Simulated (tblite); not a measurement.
**Geometry relaxation of CH12OSi4 (part 1 of 3)**

- system: CH12OSi4, SMILES O[SiH2][SiH2]C[SiH2][SiH3]
- method: GFN2-xTB geometry optimisation, gas phase (tblite 0.8.0)

It belongs to a series of runs on one base structure; here: constitutional isomer.

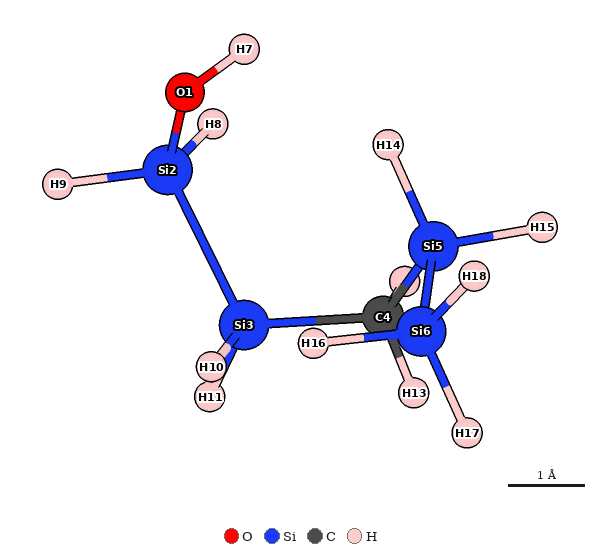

Figure 1. The input geometry (ball-and-stick view, seen at a tilt; atoms are numbered from 1 in the order of the input).

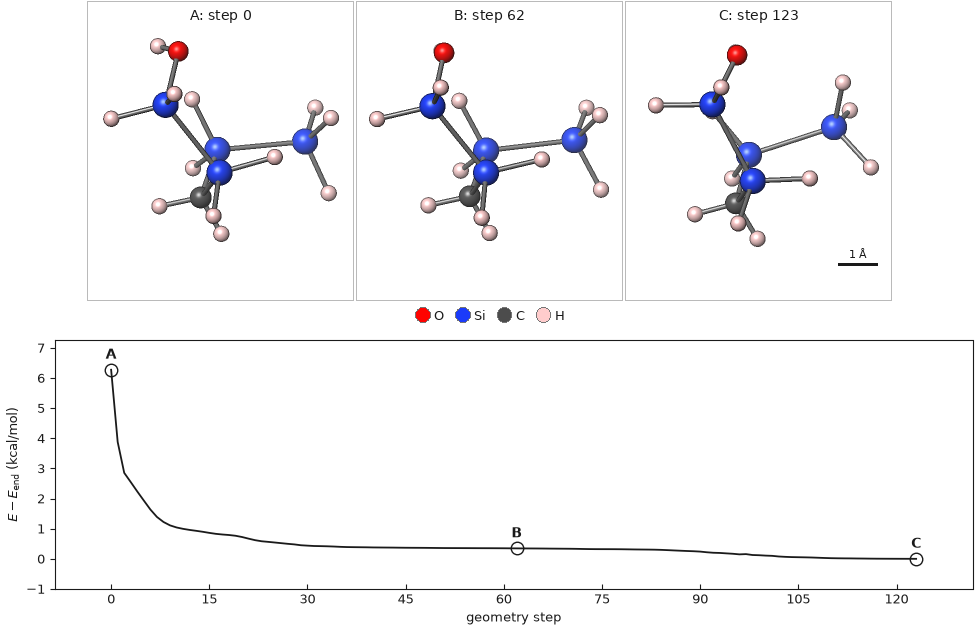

Figure 2. Frames of the relaxation (ball-and-stick view, seen at a tilt) above the curves, on which the letters mark them (steps are counted from 0).

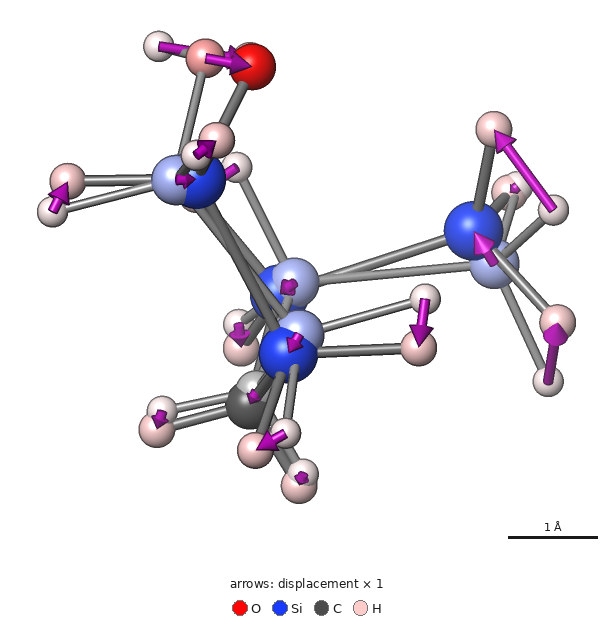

Figure 3. Start (faint) and end (solid) with the displacements as pink arrows, at true length (ball-and-stick view, seen at a tilt). The two geometries are laid on each other by the best rigid fit. The atom that moves furthest after the best rigid fit is H16 (1.14 Å). By element the largest moves are H 1.14 Å, O 0.54 Å, Si 0.47 Å, C 0.17 Å. Distances before and after: C4–Si5 1.842 → 1.904 Å, Si3–C4 1.857 → 1.913 Å, Si2–Si3 2.340 → 2.306 Å, Si6–H16 1.498 → 1.467 Å. Among the angles that change: O1–Si2–H9 108.7° → 99.6°, Si2–O1–H7 116.2° → 122.4°, C4–Si3–H10 111.4° → 105.6°. Over 123 geometry steps the energy falls by 6.27 kcal/mol. The largest force component goes from 1.5 to 0.009 eV/Å. (Atoms are counted from 1 in the order of the input.)

The input and output of the run follow.

## Input file
```
{"job": {"kind": "relax", "xc": "GFN2-xTB", "basis": "xTB"}, "charge": 0, "multiplicity": 1}
O     -2.377200     1.230400     1.131500
Si    -2.678700    -0.267500     0.483300
Si    -0.679800    -1.454300     0.212800
C      0.336800    -0.779600    -1.186500
Si     1.050300     0.857100    -0.731700
Si     2.701600     0.733700     0.864600
H     -2.234000     1.955300     0.493400
H     -3.316900    -0.073700    -0.821800
H     -3.585600    -1.010200     1.398500
H      0.095300    -1.493000     1.474200
H     -1.032700    -2.862700    -0.120000
H     -0.276400    -0.703400    -2.081800
H      1.137200    -1.490200    -1.405100
H     -0.022400     1.810400    -0.355300
H      1.646100     1.439100    -1.972800
H      2.135900     0.292200     2.179200
H      3.749400    -0.236500     0.448300
H      3.342400     2.059200     1.057700
```

The first line tells a small driver script what to run in tblite; the rest is the geometry in Å.

Run as:
```bash
OMP_NUM_THREADS=1 python <driver script> task.json out
```

## The program's output
```
step      E/eV     max force
  0    -523.77212    1.753
  1    -523.87603    0.822
  2    -523.92051    0.392
  3    -523.93382    0.306
  4    -523.94738    0.294
  5    -523.96042    0.296
  6    -523.97329    0.343
  7    -523.98396    0.302
  8    -523.99119    0.227
  9    -523.99608    0.182
 10    -523.99909    0.130
 11    -524.00109    0.128
 12    -524.00263    0.092
 13    -524.00391    0.105
 14    -524.00530    0.090
 15    -524.00687    0.103
 16    -524.00826    0.097
 17    -524.00920    0.064
 18    -524.00993    0.074
 19    -524.01100    0.115
 20    -524.01282    0.152
 21    -524.01518    0.152
 22    -524.01738    0.110
 23    -524.01894    0.069
 24    -524.01981    0.059
 25    -524.02073    0.071
 26    -524.02168    0.119
 27    -524.02263    0.144
 28    -524.02346    0.090
 29    -524.02467    0.060
 30    -524.02523    0.052
 31    -524.02576    0.040
 32    -524.02594    0.030
 33    -524.02617    0.037
 34    -524.02651    0.053
 35    -524.02696    0.049
 36    -524.02728    0.068
 37    -524.02742    0.023
 38    -524.02753    0.043
 39    -524.02764    0.034
 40    -524.02782    0.034
 41    -524.02790    0.035
 42    -524.02798    0.026
 43    -524.02805    0.025
 44    -524.02817    0.027
 45    -524.02827    0.025
 46    -524.02833    0.026
 47    -524.02837    0.022
 48    -524.02843    0.022
 49    -524.02852    0.027
 50    -524.02863    0.025
 51    -524.02872    0.022
 52    -524.02875    0.016
 53    -524.02878    0.013
 54    -524.02881    0.016
 55    -524.02885    0.016
 56    -524.02889    0.014
 57    -524.02892    0.014
 58    -524.02894    0.014
 59    -524.02898    0.017
 60    -524.02903    0.025
 61    -524.02911    0.026
 62    -524.02918    0.019
 63    -524.02924    0.014
 64    -524.02928    0.017
 65    -524.02933    0.021
 66    -524.02940    0.022
 67    -524.02950    0.023
 68    -524.02957    0.022
 69    -524.02964    0.026
 70    -524.02971    0.023
 71    -524.02983    0.036
 72    -524.03002    0.041
 73    -524.03019    0.029
 74    -524.03027    0.013
 75    -524.03030    0.012
 76    -524.03032    0.012
 77    -524.03036    0.022
 78    -524.03044    0.032
 79    -524.03057    0.035
 80    -524.03072    0.028
 81    -524.03082    0.018
 82    -524.03091    0.021
 83    -524.03104    0.029
 84    -524.03130    0.047
 85    -524.03169    0.067
 86    -524.03213    0.083
 87    -524.03255    0.061
 88    -524.03295    0.051
 89    -524.03329    0.062
 90    -524.03380    0.112
 91    -524.03476    0.098
 92    -524.03548    0.046
 93    -524.03575    0.049
 94    -524.03636    0.066
 95    -524.03694    0.062
 96    -524.03779    0.065
 97    -524.03742    0.118
 98    -524.03872    0.038
 99    -524.03903    0.035
100    -524.03957    0.056
101    -524.03992    0.042
102    -524.04085    0.046
103    -524.04136    0.039
104    -524.04172    0.027
105    -524.04190    0.040
106    -524.04208    0.039
107    -524.04230    0.040
108    -524.04264    0.040
109    -524.04299    0.039
110    -524.04329    0.036
111    -524.04344    0.027
112    -524.04355    0.019
113    -524.04361    0.015
114    -524.04374    0.020
115    -524.04382    0.026
116    -524.04394    0.027
117    -524.04402    0.016
118    -524.04407    0.013
119    -524.04411    0.014
120    -524.04414    0.013
121    -524.04417    0.013
122    -524.04419    0.011
123    -524.04422    0.010
```

## Trajectory as extended XYZ (Å, eV, eV/Å), 27 of the 124 frames kept, from step=0 to step=123
```
18
Properties=species:S:1:pos:R:3:forces:R:3 step=0 energy=-523.77212
O    -2.3772    1.2304    1.1315   -0.1650   0.0760  -0.9340
Si   -2.6787   -0.2675    0.4833    0.5210  -0.1370   0.3450
Si   -0.6798   -1.4543    0.2128   -1.3100  -0.5380   0.9780
C     0.3368   -0.7796   -1.1865    0.1200  -0.7700  -0.6510
Si    1.0503    0.8571   -0.7317    0.8400   1.5330  -0.1300
Si    2.7016    0.7337    0.8646    0.0150  -0.0970   0.3410
H    -2.2340    1.9553    0.4934   -0.1300  -0.6580   0.7610
H    -3.3169   -0.0737   -0.8218   -0.1990   0.0670   0.0080
H    -3.5856   -1.0102    1.3985    0.1590   0.4770  -0.2300
H     0.0953   -1.4930    1.4742    0.0530  -0.0620  -0.2300
H    -1.0327   -2.8627   -0.1200    0.1480   0.1850   0.0830
H    -0.2764   -0.7034   -2.0818    0.0050  -0.0470  -0.0850
H     1.1372   -1.4902   -1.4051   -0.0010   0.0960  -0.1380
H    -0.0224    1.8104   -0.3553    0.0700  -0.1300  -0.1090
H     1.6461    1.4391   -1.9728   -0.1890  -0.0500   0.1650
H     2.1359    0.2922    2.1792    0.3390   0.1650  -0.4050
H     3.7494   -0.2365    0.4483   -0.1890   0.2570   0.2150
H     3.3424    2.0592    1.0577   -0.0870  -0.3670   0.0180
18
Properties=species:S:1:pos:R:3:forces:R:3 step=5 energy=-523.96042
O    -2.4062    1.1987    1.1021   -0.0570   0.0330   0.0590
Si   -2.6624   -0.2859    0.4743   -0.0390   0.0500  -0.0310
Si   -0.7354   -1.4815    0.2462    0.2470  -0.0820  -0.1420
C     0.3341   -0.7871   -1.1733    0.0850  -0.0570  -0.1500
Si    1.0917    0.9071   -0.7484   -0.0980  -0.0310  -0.1630
Si    2.7007    0.7325    0.8745   -0.0740   0.0330  -0.0880
H    -2.2362    1.9415    0.5287    0.0170  -0.0310   0.0920
H    -3.3353   -0.0738   -0.8044   -0.1690  -0.0220  -0.1780
H    -3.5821   -0.9475    1.3867   -0.1670   0.1010   0.1380
H     0.1048   -1.5065    1.4550    0.0330  -0.0710  -0.0080
H    -1.0266   -2.8751   -0.1082   -0.0090  -0.1330   0.0430
H    -0.2701   -0.7123   -2.0853    0.0520   0.0230   0.1830
H     1.1402   -1.4883   -1.4221   -0.1280   0.1200   0.1090
H    -0.0188    1.8079   -0.3696    0.0660   0.0020  -0.0740
H     1.6416    1.4609   -1.9949   -0.0220   0.0780  -0.0650
H     2.1690    0.3030    2.1610    0.0150  -0.0290   0.1440
H     3.7377   -0.2139    0.4765    0.1270  -0.0780   0.0410
H     3.3445    2.0267    1.0696    0.1180   0.0930   0.0890
18
Properties=species:S:1:pos:R:3:forces:R:3 step=9 energy=-523.99608
O    -2.4373    1.1811    1.1060   -0.0050  -0.0050   0.0280
Si   -2.6703   -0.2974    0.4530   -0.1120   0.0010   0.0070
Si   -0.7237   -1.5071    0.2344   -0.1010   0.0320   0.0420
C     0.3412   -0.7821   -1.1679   -0.0010   0.0000  -0.0350
Si    1.0986    0.9171   -0.7857    0.0700   0.0270   0.0610
Si    2.6930    0.7392    0.8653    0.1070   0.0080   0.0590
H    -2.2307    1.9356    0.5639    0.0590   0.0180   0.0260
H    -3.3775   -0.0815   -0.8206   -0.0060  -0.0600  -0.0210
H    -3.6112   -0.8823    1.4044   -0.0400   0.0010   0.0210
H     0.1195   -1.5318    1.4416    0.0150  -0.0490   0.0000
H    -1.0241   -2.9130   -0.0918    0.0360   0.0060   0.0010
H    -0.2662   -0.7132   -2.0666   -0.1190   0.0350  -0.1110
H     1.1363   -1.4787   -1.4171    0.1580  -0.0890   0.0110
H    -0.0070    1.8113   -0.3949   -0.0180   0.0570  -0.0470
H     1.6365    1.4946   -2.0307   -0.0300  -0.0120  -0.0150
H     2.1941    0.3058    2.1746   -0.0240   0.0210  -0.0430
H     3.7518   -0.2114    0.5051    0.0010  -0.0040   0.0030
H     3.3681    2.0203    1.0955    0.0090   0.0130   0.0120
18
Properties=species:S:1:pos:R:3:forces:R:3 step=14 energy=-524.00530
O    -2.4482    1.1761    1.1091   -0.0300   0.0070  -0.0110
Si   -2.6936   -0.2986    0.4510    0.0530  -0.0170   0.0540
Si   -0.7348   -1.5029    0.2328    0.0080  -0.0090  -0.0170
C     0.3434   -0.7844   -1.1753   -0.0080   0.0210   0.0310
Si    1.1092    0.9175   -0.7832   -0.0290   0.0300  -0.0490
Si    2.7101    0.7442    0.8703   -0.0290   0.0080  -0.0270
H    -2.2131    1.9341    0.5827    0.0560  -0.0230   0.0250
H    -3.3904   -0.0989   -0.8286   -0.0310  -0.0280  -0.0280
H    -3.6318   -0.8666    1.4146   -0.0400  -0.0160   0.0060
H     0.1225   -1.5496    1.4344   -0.0380   0.0030  -0.0330
H    -1.0151   -2.9178   -0.0874    0.0060   0.0570  -0.0090
H    -0.2745   -0.7097   -2.0735    0.0780  -0.0130   0.0200
H     1.1501   -1.4818   -1.4131   -0.0760   0.0300  -0.0050
H    -0.0033    1.8235   -0.4138    0.0540  -0.0190  -0.0230
H     1.6285    1.4988   -2.0411   -0.0170  -0.0570   0.0680
H     2.1929    0.3113    2.1707   -0.0250   0.0110  -0.0030
H     3.7596   -0.2140    0.5127    0.0380  -0.0140  -0.0040
H     3.3797    2.0252    1.1061    0.0320   0.0300   0.0080
18
Properties=species:S:1:pos:R:3:forces:R:3 step=19 energy=-524.01100
O    -2.4684    1.1736    1.1105   -0.0370  -0.0010   0.0020
Si   -2.7055   -0.3047    0.4589   -0.0540   0.0190  -0.0310
Si   -0.7442   -1.4967    0.2284    0.0120   0.0180  -0.0140
C     0.3413   -0.7776   -1.1708    0.0010  -0.0170  -0.0250
Si    1.1138    0.9192   -0.7828    0.0150  -0.0480   0.0360
Si    2.7203    0.7513    0.8666    0.0150   0.0060   0.0050
H    -2.1765    1.9247    0.6027    0.0490  -0.0480   0.0070
H    -3.4027   -0.1247   -0.8308    0.0180  -0.0180   0.0580
H    -3.6563   -0.8613    1.4205    0.0210  -0.0010  -0.0160
H     0.1137   -1.5595    1.4230    0.0120   0.0300   0.0490
H    -1.0095   -2.9074   -0.0925   -0.0410  -0.0460  -0.0500
H    -0.2610   -0.7081   -2.0782   -0.0130   0.0360   0.0090
H     1.1421   -1.4794   -1.4096    0.0000   0.0000   0.0450
H     0.0100    1.8326   -0.4319   -0.0390   0.0390   0.0390
H     1.6240    1.4854   -2.0386    0.0700   0.0130  -0.0900
H     2.1830    0.3213    2.1613   -0.0030   0.0130  -0.0150
H     3.7718   -0.2141    0.5178   -0.0200   0.0380   0.0090
H     3.3951    2.0319    1.1139   -0.0060  -0.0330  -0.0180
18
Properties=species:S:1:pos:R:3:forces:R:3 step=24 energy=-524.01981
O    -2.5210    1.1727    1.1121    0.0080  -0.0060  -0.0350
Si   -2.7283   -0.3123    0.4676    0.0100  -0.0370  -0.0020
Si   -0.7574   -1.4933    0.2230   -0.0360  -0.0010   0.0230
C     0.3373   -0.7668   -1.1666   -0.0060   0.0000   0.0300
Si    1.1255    0.9251   -0.7880   -0.0010   0.0220  -0.0550
Si    2.7317    0.7642    0.8596   -0.0190   0.0030   0.0060
H    -2.0914    1.8803    0.6397    0.0270  -0.0380   0.0200
H    -3.4246   -0.1706   -0.8206   -0.0190   0.0320  -0.0440
H    -3.6868   -0.8562    1.4245    0.0250  -0.0240   0.0360
H     0.0996   -1.5553    1.4244   -0.0330   0.0060  -0.0270
H    -1.0234   -2.9034   -0.1265   -0.0100   0.0540   0.0060
H    -0.2463   -0.6876   -2.0850   -0.0390  -0.0180   0.0270
H     1.1311   -1.4821   -1.3840    0.0410   0.0150  -0.0160
H     0.0244    1.8555   -0.4411    0.0420  -0.0230   0.0000
H     1.6481    1.4595   -2.0598    0.0120   0.0040   0.0190
H     2.1659    0.3436    2.1426    0.0000  -0.0080   0.0370
H     3.7868   -0.1982    0.5296    0.0020  -0.0250  -0.0120
H     3.4201    2.0312    1.1169   -0.0020   0.0440  -0.0140
18
Properties=species:S:1:pos:R:3:forces:R:3 step=28 energy=-524.02346
O    -2.5428    1.1674    1.1020   -0.0030  -0.0250   0.0260
Si   -2.7430   -0.3212    0.4676   -0.0300   0.0010  -0.0310
Si   -0.7704   -1.4878    0.2230    0.0340   0.0060  -0.0110
C     0.3346   -0.7649   -1.1594    0.0290   0.0560  -0.0110
Si    1.1318    0.9264   -0.7998    0.0580   0.0280   0.0630
Si    2.7347    0.7713    0.8595   -0.0040   0.0020  -0.0090
H    -2.0445    1.8487    0.6622    0.0470   0.0200  -0.0180
H    -3.4373   -0.1833   -0.8232   -0.0250   0.0140  -0.0260
H    -3.6921   -0.8604    1.4357    0.0120  -0.0270   0.0240
H     0.0856   -1.5521    1.4207   -0.0090  -0.0030   0.0280
H    -1.0336   -2.8903   -0.1411   -0.0220  -0.0200   0.0050
H    -0.2496   -0.6836   -2.0772   -0.0260  -0.0460   0.0020
H     1.1343   -1.4755   -1.3754   -0.0220  -0.0040  -0.0140
H     0.0392    1.8630   -0.4446    0.0240  -0.0090  -0.0200
H     1.6650    1.4518   -2.0705   -0.0090  -0.0010   0.0170
H     2.1592    0.3521    2.1428    0.0340   0.0160  -0.0180
H     3.7913   -0.1959    0.5324   -0.0440   0.0160   0.0110
H     3.4289    2.0405    1.1138   -0.0440  -0.0250  -0.0180
18
Properties=species:S:1:pos:R:3:forces:R:3 step=33 energy=-524.02617
O    -2.5459    1.1625    1.0964    0.0110   0.0000   0.0080
Si   -2.7529   -0.3251    0.4604    0.0260   0.0010  -0.0060
Si   -0.7714   -1.4828    0.2212   -0.0100  -0.0190   0.0270
C     0.3367   -0.7585   -1.1571   -0.0080  -0.0020   0.0020
Si    1.1410    0.9287   -0.7998   -0.0130   0.0210   0.0010
Si    2.7337    0.7736    0.8612   -0.0060  -0.0020  -0.0090
H    -2.0176    1.8307    0.6697    0.0170  -0.0040   0.0000
H    -3.4483   -0.1803   -0.8299   -0.0300  -0.0020   0.0060
H    -3.6838   -0.8719    1.4442    0.0070  -0.0020  -0.0220
H     0.0752   -1.5489    1.4269   -0.0160  -0.0060   0.0020
H    -1.0443   -2.8845   -0.1460    0.0070   0.0030   0.0110
H    -0.2579   -0.6902   -2.0687    0.0010   0.0180  -0.0320
H     1.1331   -1.4706   -1.3760    0.0030  -0.0260  -0.0100
H     0.0501    1.8655   -0.4467    0.0040   0.0140  -0.0140
H     1.6747    1.4508   -2.0712   -0.0030   0.0010   0.0150
H     2.1640    0.3576    2.1450    0.0090   0.0070   0.0200
H     3.7838   -0.1954    0.5331    0.0080  -0.0140   0.0040
H     3.4211    2.0451    1.1056   -0.0070   0.0140  -0.0020
18
Properties=species:S:1:pos:R:3:forces:R:3 step=38 energy=-524.02753
O    -2.5440    1.1594    1.0939    0.0000  -0.0250   0.0020
Si   -2.7554   -0.3255    0.4534   -0.0070  -0.0080   0.0050
Si   -0.7749   -1.4829    0.2226    0.0000   0.0060  -0.0310
C     0.3340   -0.7570   -1.1574   -0.0010  -0.0070  -0.0050
Si    1.1416    0.9309   -0.7993   -0.0060  -0.0240  -0.0060
Si    2.7350    0.7754    0.8612   -0.0040  -0.0010   0.0130
H    -1.9879    1.8127    0.6809    0.0260   0.0320  -0.0110
H    -3.4700   -0.1851   -0.8279    0.0040   0.0080   0.0120
H    -3.6798   -0.8776    1.4392   -0.0070  -0.0040  -0.0020
H     0.0624   -1.5519    1.4344   -0.0040   0.0040  -0.0060
H    -1.0478   -2.8831   -0.1455    0.0060  -0.0160   0.0060
H    -0.2567   -0.6852   -2.0728   -0.0040   0.0120   0.0170
H     1.1269   -1.4742   -1.3778   -0.0010   0.0140   0.0080
H     0.0574    1.8793   -0.4571   -0.0090   0.0010   0.0000
H     1.6804    1.4502   -2.0688    0.0060  -0.0020  -0.0010
H     2.1713    0.3672    2.1512    0.0040   0.0050   0.0040
H     3.7833   -0.1988    0.5376   -0.0040   0.0130   0.0050
H     3.4153    2.0526    1.1007    0.0020  -0.0070  -0.0100
18
Properties=species:S:1:pos:R:3:forces:R:3 step=43 energy=-524.02805
O    -2.5342    1.1567    1.0914    0.0110   0.0070   0.0040
Si   -2.7546   -0.3271    0.4514   -0.0060   0.0100  -0.0010
Si   -0.7762   -1.4850    0.2180   -0.0080  -0.0160   0.0140
C     0.3327   -0.7578   -1.1586   -0.0010   0.0080   0.0010
Si    1.1395    0.9287   -0.7990    0.0050   0.0180   0.0160
Si    2.7313    0.7749    0.8642   -0.0040   0.0050  -0.0060
H    -1.9779    1.8129    0.6810   -0.0010  -0.0150   0.0000
H    -3.4762   -0.1799   -0.8244    0.0040   0.0040  -0.0020
H    -3.6776   -0.8829    1.4363   -0.0060   0.0050   0.0080
H     0.0560   -1.5505    1.4341    0.0000   0.0050  -0.0140
H    -1.0464   -2.8881   -0.1416    0.0070  -0.0100  -0.0050
H    -0.2599   -0.6807   -2.0715    0.0000  -0.0060  -0.0100
H     1.1262   -1.4734   -1.3791   -0.0010   0.0010  -0.0120
H     0.0566    1.8812   -0.4600   -0.0010  -0.0140  -0.0030
H     1.6834    1.4501   -2.0659    0.0020  -0.0090   0.0010
H     2.1765    0.3707    2.1583   -0.0070   0.0020   0.0100
H     3.7808   -0.1970    0.5399    0.0030   0.0020   0.0020
H     3.4112    2.0535    1.0940    0.0050   0.0030  -0.0040
```

Timing: the GFN2-xTB geometry optimisation behind this (18 atoms in its input) needed 1.9 s on one thread of Arm Neoverse N1, with a peak memory of 0.18 GiB. The host was shared with other jobs, which can slow a run.
